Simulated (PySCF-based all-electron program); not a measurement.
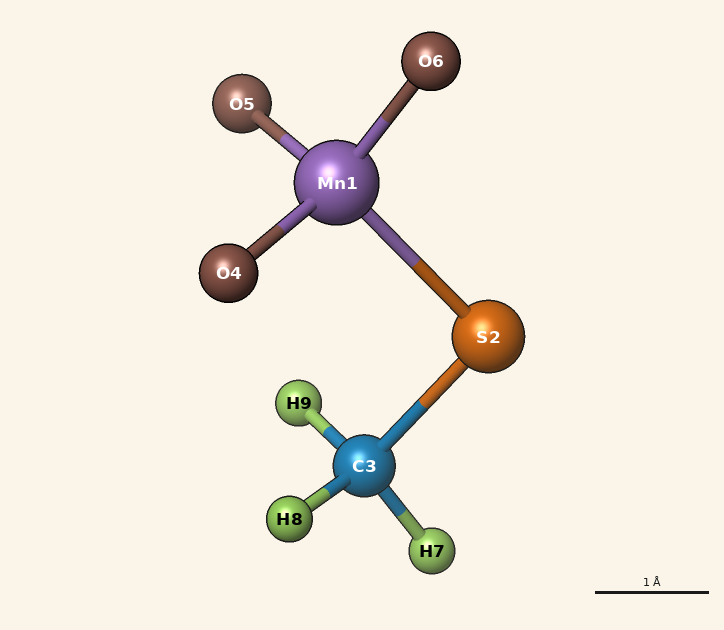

Simulated data, not a measurement (program: PySCF-based all-electron program).

The atoms are numbered. The species is neutral and a spin singlet. Geometry: a fixed input geometry, not necessarily a minimum.

Give these bond angles: S2–Mn1–O4, S2–Mn1–O6, O4–Mn1–O5, O4–Mn1–O6, Mn1–S2–C3, S2–C3–H7, S2–C3–H8.

```tsv
angle	degrees
S2–Mn1–O4	108.5
S2–Mn1–O6	108.5
O4–Mn1–O5	110.4
O4–Mn1–O6	110.4
Mn1–S2–C3	103.0
S2–C3–H7	109.0
S2–C3–H8	109.0
```
